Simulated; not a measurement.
# 1T-FeI2 monolayer in a perpendicular field

What dipole does a perpendicular field induce in the 1T-FeI2 monolayer? A positive field points along +c.

Method: plane-wave DFT, PBE-D3(BJ), built-in PAW.

## (1) The starting structure

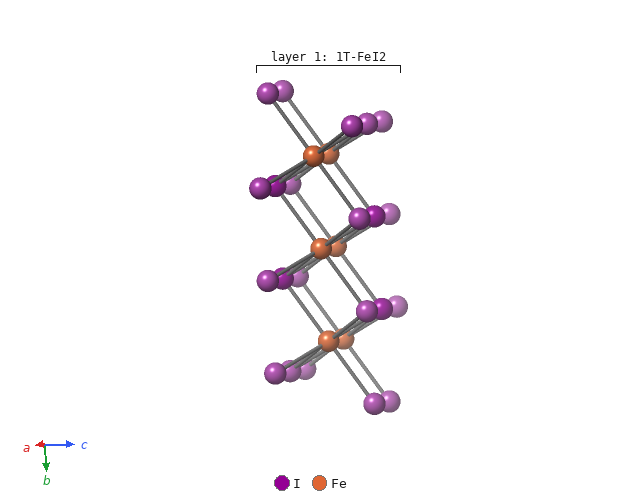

The starting structure, seen from the side, with the c axis across the page (iodine purple, iron orange). 1×2×1 cells are drawn. Some periodic images of atoms are drawn too.

The cell holds 3 atoms: 2 I and 1 Fe. Cell: a = 3.708 Å, b = 3.708 Å, c = 37.371 Å, α = 90.0°, β = 90.0°, γ = 120.0°. Vacuum lies along c.

## (2) Relaxation

The starting cell is a guess, so the in-plane lattice and the atoms are relaxed first, with the slab cut off from its images along the normal.

Input file input.yaml:

```yaml
crystal:
  lattice:
    - [3.707964, 0.0, 0.0]
    - [-1.853982, 3.2111910203, 0.0]
    - [0.0, 0.0, 37.3710547087]
  atoms:
    - { symbol: I, position: [0.6666666667, 0.3333333333, 0.4575733849] }
    - { symbol: Fe, position: [0.0, 0.0, 0.5], spin: 4.0 }
    - { symbol: I, position: [0.3333333333, 0.6666666667, 0.5424266151] }
  periodic: [true, true, false]
magnetization:
  spin_polarized: true
kpoints:
  mp_grid: { grid: [12, 12, 1] }
hamiltonian:
  xc: pbe
  dispersion: d3bj
scf:
  occupations: { method: fermi_dirac, width: 0.05 }
  convergence: { dr2_threshold: 1.0e-09 }
relax:
  f_tol: 0.004
  max_steps: 90
  cell: {}
output:
  write_potential: true
  write_density: true
  volumetric_format: npy
```

Started as:

```bash
dft run input.yaml --threads 4 --pin off --max-ram 6144MiB --backend cpu --events-out ev --progress --plain --runs-dir out
```

Numbers of over 12 decimals in the logs are rounded to 6 here.

Log:

```text
Warning: relax.cell: scf.convergence.dr2_threshold = 1e-9 eV is looser than the 1.72933904621e-10 eV advised for a relaxation that steers and ends on the stress (1e-10 eV for each atom of the cell: 3, times the square of relax.cell.stress_2d_tol = 0.05 N/m over 13.2 Å (the atoms' height at the walk's start and 5 Å past either face), 3.796e-2 GPa, over a crystal's default 0.05). What an SCF threshold leaves in a stress goes as its square root, and in the free energy as the threshold itself, and one threshold admits the most on a small cell: [figures from the program's tests cut] Set scf.convergence.dr2_threshold to 1.72933904621e-10 eV or tighter. [rest of the remark cut]
Engine: dft, x86_64-unknown-linux-gnu
Pseudopotentials: kind: paw
Pseudopotential: I, paw, valence charge 17, recommended cutoff 420 eV (normal), I.paw
Pseudopotential: Fe, paw, valence charge 16, recommended cutoff 420 eV (normal), Fe.paw
Functional definition: PBE
  parameter kappa = 0.804
  parameter beta = 0.066725
  exchange = pbe_x(kappa = kappa, mu = beta*pi^2/3)
  correlation = pbe_c(beta = beta)
Crystal: 3 atoms, lattice volume = 444.976 Å³
Basis set: ecut = 420 eV, 8741 PW (Γ), exchange–correlation on 50×50×500 points (8 copies of the dense FFT grid, shifted against one another)
Bands: 33, of which v1, the nominal top of the filled ones, is band 25 counted from 1 (24 counted from 0)
Symmetry: 12 space group operations
Space group: P-3m1 (ITA 164), of the structure as read, at distance tolerance 7.6e-5 Å
Magnetic group: BNS 164.85 (UNI 1315), of the structure as read, at distance tolerance 7.6e-5 Å
k-points: 19 of 144
Non-local potential: I, projectors of the file, l = 0: 2, l = 1: 2, l = 2: 2, l = 3: 2
Non-local potential: Fe, projectors of the file, l = 0: 3, l = 1: 2, l = 2: 3, l = 3: 1
PAW form: soft (Blöchl's): semilocal exchange-correlation on the pseudo side does not see the compensation charge
PAW one-centre angular grid: I, 590 points (default); XC on 64 Gauss nodes
PAW one-centre angular grid: Fe, 590 points (default); XC on 64 Gauss nodes
Initial density: superposition of atomic densities (neutral atoms: chi_scale 0, normalization atom)
Starting moments: Σ|m| = 4 μB on 1 of 3 sites
Initial wavefunctions: pseudopotential atomic-orbital guess
Functional: x = pbe(κ = 0.804, μ = 0.219515), c = pbe(β = 0.066725)
iter 1 solved again at ethr=7.75e-4 eV; its pass at ethr=3.10e-3 eV (dr2=3.87e-1 eV) is discarded
SCF iter   1: F=—  HF=-19506.197413 eV  |F-HF|=—  |Δ(HF+E_count)|=         —  Δρ=6.52e-3 (↑3.81e-3 ↓6.52e-3)  dr2=3.97e-1  dr2_m=5.30e-2  M=3.999 μB ∫|m|=4.017 μB  β_m=0.30  ethr=7.75e-4  ⟨swp⟩=2.2  Hψ=12610  notcnv=0
Mixer restart at iter 1: flushing history
preconditioner: auto → LDOS  [metal: Δε(μ)=0.067 eV  Ē_g=9.705 eV  σ=0.050 eV  W_gap=0.31  n_scr=22 (ndim 8)  ℏωp=8.3 eV  f_vac=0.803  D(μ)=1.83/eV (n_scr^D=10)]
spin=Collinear: LDOS preconditioning applied to the charge; magnetization (m = ρ↑ − ρ↓) channel mixes plain (no charge-response kernel on spin).
SCF iter   2: F=—  HF=-19506.530607 eV  |F-HF|=—  |Δ(HF+E_count)|=   3.33e-1  Δρ=4.12e-3 (↑3.26e-3 ↓4.12e-3)  dr2=6.20e-2  dr2_m=3.42e-2  M=3.999 μB ∫|m|=4.019 μB  β_m=0.41  ethr=7.75e-4  ⟨swp⟩=4.9  Hψ=2768  notcnv=0  defer=24
SCF iter   3: F=—  HF=-19506.855525 eV  |F-HF|=—  |Δ(HF+E_count)|=         —  Δρ=4.86e-3 (↑4.86e-3 ↓3.63e-3)  dr2=1.89e-2  dr2_m=6.47e-2  M=3.898 μB ∫|m|=3.924 μB  β_m=0.41  ethr=1.24e-4  ⟨swp⟩=4.4  Hψ=3170  notcnv=0  defer=70
SCF iter   4: F=—  HF=-19506.929350 eV  |F-HF|=—  |Δ(HF+E_count)|=   7.38e-2  Δρ=3.63e-3 (↑3.63e-3 ↓2.42e-3)  dr2=1.02e-2  dr2_m=3.38e-2  M=3.886 μB ∫|m|=3.914 μB  β_m=0.70  ethr=3.79e-5  ⟨swp⟩=2.9  Hψ=2139  notcnv=0  defer=65
SCF iter   5: F=—  HF=-19506.974014 eV  |F-HF|=—  |Δ(HF+E_count)|=   4.47e-2  Δρ=5.78e-4 (↑4.96e-4 ↓5.78e-4)  dr2=5.45e-4  dr2_m=9.75e-4  M=3.845 μB ∫|m|=3.881 μB  β_m=0.72  ethr=2.05e-5  ⟨swp⟩=3.1  Hψ=2444  notcnv=0  defer=68
SCF iter   6: F=—  HF=-19506.974529 eV  |F-HF|=—  |Δ(HF+E_count)|=   5.15e-4  Δρ=3.26e-4 (↑1.63e-4 ↓3.26e-4)  dr2=6.35e-4  dr2_m=1.04e-4  M=3.840 μB ∫|m|=3.877 μB  β_m=0.82  ethr=1.09e-6  ⟨swp⟩=3.1  Hψ=2970  notcnv=0  defer=68
SCF iter   7: F=—  HF=-19506.974748 eV  |F-HF|=—  |Δ(HF+E_count)|=   2.20e-4  Δρ=2.01e-4 (↑1.23e-4 ↓2.01e-4)  dr2=6.89e-5  dr2_m=6.39e-5  M=3.843 μB ∫|m|=3.880 μB  β_m=0.91  ethr=1.09e-6  ⟨swp⟩=3.2  Hψ=2557  notcnv=0  defer=68
SCF iter   8: F=—  HF=-19506.974932 eV  |F-HF|=—  |Δ(HF+E_count)|=   1.84e-4  Δρ=1.41e-4 (↑1.41e-4 ↓1.41e-4)  dr2=1.80e-4  dr2_m=1.97e-5  M=3.846 μB ∫|m|=3.881 μB  β_m=0.91  ethr=1.38e-7  ⟨swp⟩=3.0  Hψ=2841  notcnv=0  defer=68
SCF iter   9: F=—  HF=-19506.974940 eV  |F-HF|=—  |Δ(HF+E_count)|=   7.52e-6  Δρ=7.79e-5 (↑3.72e-5 ↓7.79e-5)  dr2=4.38e-5  dr2_m=9.15e-6  M=3.845 μB ∫|m|=3.880 μB  β_m=0.85  ethr=1.38e-7  ⟨swp⟩=3.0  Hψ=2574  notcnv=0  defer=68
SCF iter  10: F=—  HF=-19506.974965 eV  |F-HF|=—  |Δ(HF+E_count)|=   2.58e-5  Δρ=2.58e-5 (↑8.53e-6 ↓2.58e-5)  dr2=4.10e-6  dr2_m=5.54e-7  M=3.843 μB ∫|m|=3.879 μB  β_m=0.82  ethr=8.76e-8  ⟨swp⟩=3.0  Hψ=2619  notcnv=0  defer=68
SCF iter  11: F=—  HF=-19506.974966 eV  |F-HF|=—  |Δ(HF+E_count)|=   3.50e-7  Δρ=4.13e-6 (↑2.82e-6 ↓4.13e-6)  dr2=6.46e-8  dr2_m=2.57e-8  M=3.843 μB ∫|m|=3.879 μB  β_m=0.82  ethr=8.19e-9  ⟨swp⟩=3.6  Hψ=2639  notcnv=0  defer=68
SCF iter  12: F=—  HF=-19506.974966 eV  |F-HF|=—  |Δ(HF+E_count)|=   2.63e-8  Δρ=1.47e-6 (↑9.00e-7 ↓1.47e-6)  dr2=4.54e-9  dr2_m=3.65e-9  M=3.843 μB ∫|m|=3.879 μB  β_m=0.89  ethr=1.29e-10  ⟨swp⟩=3.7  Hψ=2799  notcnv=0  defer=68
SCF iter  13: F=—  HF=-19506.974966 eV  |F-HF|=—  |Δ(HF+E_count)|=   1.03e-8  Δρ=4.48e-7 (↑4.44e-7 ↓4.48e-7)  dr2=3.10e-9  dr2_m=1.95e-10  M=3.843 μB ∫|m|=3.879 μB  β_m=0.74  ethr=9.09e-12  ⟨swp⟩=3.9  Hψ=2930  notcnv=0  defer=68
SCF iter  14: F=—  HF=-19506.974966 eV  |F-HF|=—  |Δ(HF+E_count)|=   4.58e-9  Δρ=9.25e-8 (↑9.25e-8 ↓4.94e-8)  dr2=3.91e-11  dr2_m=1.17e-11  M=3.843 μB ∫|m|=3.879 μB  β_m=0.68  ethr=6.20e-12  ⟨swp⟩=3.1  Hψ=2215  notcnv=0  defer=68
SCF iter  15: F=-19506.974966 eV  HF=-19506.974966 eV  |F-HF|=2.91e-11  |Δ(HF+E_count)|=  2.18e-10  Δρ=2.76e-8 (↑2.76e-8 ↓2.51e-8)  dr2=6.41e-13  dr2_m=2.41e-12  M=3.843 μB ∫|m|=3.879 μB  ethr=1.00e-12  ⟨swp⟩=7.8  Hψ=7063  notcnv=0
SCF 1 converged in 15 iterations: F = -19506.974966 eV  dr2 = 6.41e-13
  greatest PAW one-centre occupation: 1.004 electrons in one spin orbital (limit 2), on the Fe atom at site 1 (counted from 0), in its partial waves of l = 1
[...]
relax step  14: F+E_penalty+E_count = -19507.39563555 eV  Δ(F+E_penalty+E_count) = -2.620e-5 eV  max|allowed force component| = 2.452e-3 eV/Å  Δτ_max = 0.0027 Å  P = +0.016 N/m  Ω = 507.965 Å³  energy of the carried Pulay correction = -2.899e-5 eV  fix = [c, alpha, beta]  reactions: c +0.000 N/m  (7 SCF iters, accepted)
iter 1 solved again at ethr=8.95e-7 eV; its pass at ethr=3.10e-3 eV (dr2=4.47e-4 eV) is discarded
SCF iter   1: F=—  HF=-19507.392680 eV  |F-HF|=—  |Δ(HF+E_count)|=         —  Δρ=3.73e-5 (↑3.73e-5 ↓2.68e-5)  dr2=4.33e-7  dr2_m=2.98e-7  M=4.000 μB ∫|m|=4.029 μB  β_m=0.65  ethr=8.95e-7  ⟨swp⟩=5.3  Hψ=14180  notcnv=0
eigensolver tolerance schedule: the retry pair's looser diagonalisation over-reported the residual by 1031.91 of it (diagonalisation noise at 0.42 of the residual, at the tolerance the schedule requests for it); recorded, not acted on — ethr = c·dr2/N_el stays at c = 1.0e-1
preconditioner: auto → LDOS  [metal: Δε(μ)=0.067 eV  Ē_g=8.912 eV  σ=0.050 eV  W_gap=0.29  n_scr=16 (ndim 8)  ℏωp=7.7 eV  f_vac=0.804  D(μ)=2.73/eV (n_scr^D=10)]
spin=Collinear: LDOS preconditioning applied to the charge; magnetization (m = ρ↑ − ρ↓) channel mixes plain (no charge-response kernel on spin).
SCF iter   2: F=—  HF=-19507.394982 eV  |F-HF|=—  |Δ(HF+E_count)|=   2.30e-3  Δρ=1.31e-5 (↑1.31e-5 ↓9.38e-6)  dr2=5.60e-8  dr2_m=3.69e-8  M=4.000 μB ∫|m|=4.029 μB  β_m=0.64  ethr=8.66e-10  ⟨swp⟩=4.6  Hψ=3485  notcnv=0  defer=2
SCF iter   3: F=—  HF=-19507.395657 eV  |F-HF|=—  |Δ(HF+E_count)|=   6.75e-4  Δρ=7.01e-7 (↑7.01e-7 ↓5.66e-7)  dr2=4.15e-9  dr2_m=1.11e-10  M=4.000 μB ∫|m|=4.029 μB  β_m=0.57  ethr=1.12e-10  ⟨swp⟩=4.6  Hψ=3235  notcnv=0  defer=6
iter 4 met the thresholds in force, and the SCF goes on: an eigenvalue changes by 24.16 meV, over its tolerance of 0.06 meV (output.eigenvalues, Limitations)
SCF iter   4: F=-19507.395667 eV  HF=-19507.395667 eV  |F-HF|=4.29e-7  |Δ(HF+E_count)|=   9.82e-6  Δρ=9.82e-8 (↑9.82e-8 ↓9.05e-8)  dr2=4.57e-10  dr2_m=9.96e-12  M=4.000 μB ∫|m|=4.029 μB  β_m=0.58  ethr=2.00e-12  ⟨swp⟩=20.1  Hψ=11147  notcnv=0
iter 5 met the thresholds in force, and the SCF goes on: an eigenvalue changes by 9.73 meV, over its tolerance of 0.05 meV (output.eigenvalues, Limitations)
SCF iter   5: F=-19507.395667 eV  HF=-19507.395667 eV  |F-HF|=7.94e-8  |Δ(HF+E_count)|=   3.50e-7  Δρ=4.46e-8 (↑4.15e-8 ↓4.46e-8)  dr2=5.33e-11  dr2_m=1.87e-12  M=4.000 μB ∫|m|=4.029 μB  β_m=1.00  ethr=1.00e-12  ⟨swp⟩=10.7  Hψ=7002  notcnv=0
Mixer restart at iter 5: flushing history
SCF iter   6: F=-19507.395667 eV  HF=-19507.395667 eV  |F-HF|=4.37e-11  |Δ(HF+E_count)|=   7.96e-8  Δρ=3.58e-8 (↑2.34e-8 ↓3.58e-8)  dr2=4.26e-11  dr2_m=1.12e-12  M=4.000 μB ∫|m|=4.029 μB  ethr=1.00e-12  ⟨swp⟩=10.3  Hψ=7055  notcnv=0
WARN: dispersion: an atom stands within reach of a switch of its C6 between two reference coordination numbers of its element: through that C6 alone, e_disp changes by 0.025 eV or more while the distances to its neighbours run over a stretch of 0.05 Å that contains this geometry (sites counted from 0 in the run's list of atoms or, in a supercell that it derives, in that cell's: here a list of 3) — site 1 (Fe): coordination number 5.312 (about 5.09 to 5.53 with every neighbour 0.05 Å farther or nearer), switch near 5.393 between the references 1.648 (weight 0.99) and 9.138 (weight 0.01), e_disp changing by some 0.12 eV. [rest of the remark cut]
SCF 15 converged in 6 iterations: F = -19507.395667 eV  dr2 = 4.26e-11
relax step  15: F+E_penalty+E_count = -19507.39566736 eV  Δ(F+E_penalty+E_count) = -3.182e-5 eV  max|allowed force component| = 2.447e-3 eV/Å  Δτ_max = 0.0000 Å  P = +0.016 N/m  Ω = 507.965 Å³  fix = [c, alpha, beta]  reactions: c +0.000 N/m  stress off target by 1.56e-2 N/m on what of the cell is left free  SCF on the basis re-selected at this cell (its energy is not comparable with the rows above)  (6 SCF iters)
basis re-selected at this cell: Δ(F+E_penalty+E_count) = -3.182e-5 eV, ΔP = -0.001 N/m vs the last step (what re-selecting the basis moved, of the pressure what is left beyond the Pulay correction that the steps carried, after the strain that the cell walked since its last selection, with what the two solves' SCF thresholds leave and, on support functions, any second-order correction that the steps lacked; it is no m [...]
WARN: The output density's exchange-correlation potential varies sharply where the density is thin. Do not read a vacuum level from v_tot or v_xc, or from such a field of the output density. On a cell that repeats whose density bears no net charge and no dipole along the vacuum's axis use v_es (v_loc + v_h of the components); under efield.dipole_correction with no amplitude use v_es + v_field, which holds any externa [...]
SCF converged after 6 iterations
an eigenvalue changed by more than its tolerance at an iteration that met the thresholds in force, so the SCF went on 2 times, its first undamped step at iteration 5: the last check found none over its tolerance
Magnetization: 3.9999 μB (26.9999 up, 23.0001 down)
Absolute magnetization: 4.0299 μB (∫|ρ↑−ρ↓|, with the PAW one-centre terms)
Spin contamination: 0.0193 ħ² per cell (⟨S²⟩ above its minimum at these occupations)
Per-site moments (μB) at R_I (Å): [(0.162206, 1.158697), (3.428542, 1.158697), (0.162206, 1.158697)]
Free energy (F): -19507.395667 eV
Harris-Foulkes:  -19507.395667 eV  (|F-HF|=4.37e-11)
Internal energy: -19507.372020 eV  (E = F + TS)
E sigma→0 (E₀):  -19507.383844 eV
Entropy (-TS):   -0.023647 eV (-7.882 meV/atom)
Fermi energy:    -4.884800 eV
--- Per-component energies (eV) ---
  E_band       = -1746.645191
  E_kinetic    = 718.973691
  E_local      = -134619.062978  (includes V_loc(G=0)·N_el)
  E_nonlocal   = 48.757926
  E_hartree    = 66824.127756
  E_xc         = -369.736034
  E_vxc        = -403.233149  (∫ρ·V_xc dr)
  E_paw        = -11004.422067  (= ΣΔE_a)
  E_vpaw       = -1140.338041  (= ΣTr[D̂ρ^β])
  E_aug_tail   = 0.000822  (compensation charges beyond the density's cutoff)
  E_ewald      = 58894.805979
  E_disp       = -0.817114  (pairwise vdW)
  E_smearing   = -0.023647  (= −TS)
  E_closure    = 0.000000  (closes the sum)
  Σ components = -19507.395667   (vs F -19507.395667, Δ=0.00e0)
--- Forces (eV/Å), atoms counted from 1 ---
  atom   1  I     -0.00000000    -0.00000000    -0.00244739
  atom   2  Fe     0.00000000     0.00000000     0.00000000
  atom   3  I      0.00000000     0.00000000     0.00244739
  max |Σ_I F_I| component: 2.31e-18 eV/Å
--- 2D stress c σ (N/m, compression-positive) ---
        0.015636      -0.000000       0.000000
       -0.000000       0.015636      -0.000000
        0.000000      -0.000000       0.000000
  P = ½ c Tr σ = 0.0156 N/m
--- Band table (eV; the first three rows and the last of 38) ---
  k-point 0 ↑: bands = [... 21 lower, -7.8638, -7.1374, -6.0746, -6.0746, -5.2085, -5.2085, -1.7378, -0.8351, ... 4 higher]
  k-point 1 ↑: bands = [... 21 lower, -7.8753, -7.0594, -6.3689, -6.1439, -5.5027, -5.2487, -1.4826, -0.4852, ... 4 higher]
  k-point 2 ↑: bands = [... 21 lower, -7.8905, -6.9512, -6.8834, -6.3471, -6.0603, -5.3305, -1.0412, -0.4919, ... 4 higher]
  k-point 18 ↓: bands = [... 21 lower, -7.4724, -4.7261, -4.7261, -4.5563, -3.7392, -3.7392, -0.9443, 0.8159, ... 4 higher]
  the weakly bound empty levels are not read free of the cell's end (no_gap_told)
--- Relaxed structure (13 steps of the walk, 11 accepted, 2 SCFs on fresh bases) ---
  F+E_penalty+E_count = -19507.39566736 eV   max|allowed force component| = 2.447e-3 eV/Å   (the final SCF, on the basis selected at the relaxed cell)
  cell:  # Å, volume = 507.9648 Å³
    - [3.961720, 0, 0]
    - [-1.980860, 3.430950, 0]
    - [0, 0, 37.3710547087]
  atoms:
    - { symbol: I, position: [0.666667, 0.333333, 0.456370] }
    - { symbol: Fe, position: [0, 0, 0.500000] }
    - { symbol: I, position: [0.333333, 0.666667, 0.543630] }
```

The job ended after 2 min (4 threads of Intel Xeon Platinum 8488C (Sapphire Rapids), shared host; peak memory 1.3 GiB; 7.8 min of CPU time).

Step by step:

```tsv
step	energy less that of the first step (eV)	largest force component (eV/Å)	volume (Å³)
1	0.0000	0.9853	444.98
2	-0.2930	0.2386	462.38
3	-0.3883	0.4033	493.52
4	-0.3374	2.2788	514.49
5	-0.4097	0.2236	509.24
6	-0.4123	0.1656	511.23
7	-0.4161	0.0329	510.97
8	-0.4155	0.2358	505.87
9	-0.4169	0.0341	508.54
10	-0.4171	0.0559	506.92
11	-0.4172	0.0064	507.21
12	-0.4172	0.0010	507.06
13*	-0.4206	0.0017	507.06
14	-0.4207	0.0025	507.96
15*	-0.4207	0.0024	507.96
```

Relaxation steps marked * repeat the geometry before them on a plane-wave basis chosen anew for their cell, so energy and pressure can jump there. Relaxation steps 4, 8 were tried and not accepted.

Forces are held to the 12 operations that the run works with; a distortion that breaks them can't arise in this run.

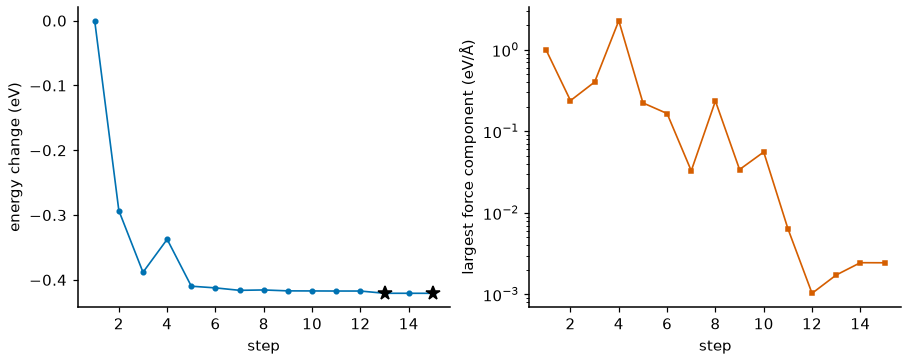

Energy and largest force along the relaxation. Stars mark steps on a basis chosen anew.

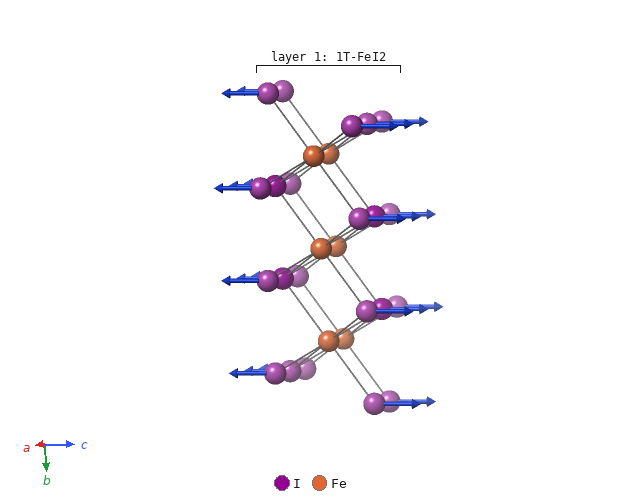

Displacements in the relaxation, exaggerated, measured against the changing cell; the longest in the cell stands for 0.04 Å. 1×2×1 cells are drawn. Some periodic images of atoms are drawn too.

```tsv
cell as run	before	after	change
a (Å)	3.708	3.962	+6.8 %
b (Å)	3.708	3.962	+6.8 %
```

The atoms that moved most (Å, along periodic axes as changes of fractional coordinates times the final cell, across vacuum about the mean position):

```tsv
atom	dx	dy	dz	length
I1	0.000	0.000	-0.045	0.045
I3	0.000	0.000	0.045	0.045
```

The relaxed structure:

```xyz
3
Lattice="3.9617 0.0000 0.0000 -1.9809 3.4310 0.0000 0.0000 0.0000 37.3711" Properties=species:S:1:pos:R:3
I     1.9809    1.1437   17.0550
Fe    0.0000    0.0000   18.6855
I     0.0000    2.2873   20.3160
```

Numbers from this step:

| Quantity | Value |
| --- | --- |
| energy at zero smearing | -19507.3838 eV |
| total moment | 4.000 μB |
| site moments | 0.1622, 3.429, 0.1622 μB |

Site moment by atom:

```tsv
atom	site moment (μB)
I1	0.16
Fe2	3.43
I3	0.16
```

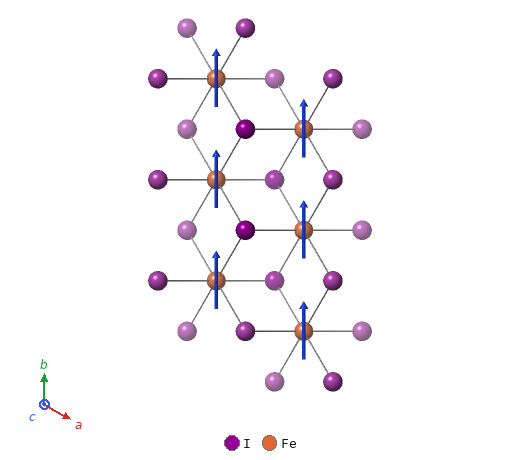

Site moment as arrows, the longest 3.43 μB. Up and down stand for the sign. Arrows give size and sign along the axis of quantisation, drawn up and down the page. 1×2×1 cells are drawn. Some periodic images of atoms are drawn too.

The lattice constant a goes from 3.708 to 3.962 Å.

(Continued in part 2 of 3.)

[Logs are printed without paths, hosts, clocks, repeated set-up lines and the standing remarks that a program may print on its own settings, such as how far it seeks lower states.]

[Hosts, paths, dates, database ids (printed as entryN), source tags and the programs' standing remarks are cut or masked in the printed files.]

[Maps of the electrostatic potential energy from the program leave out the sawtooth potential of an applied field or a dipole correction, so their vacuum need not be flat; planar profiles and work functions include it.]
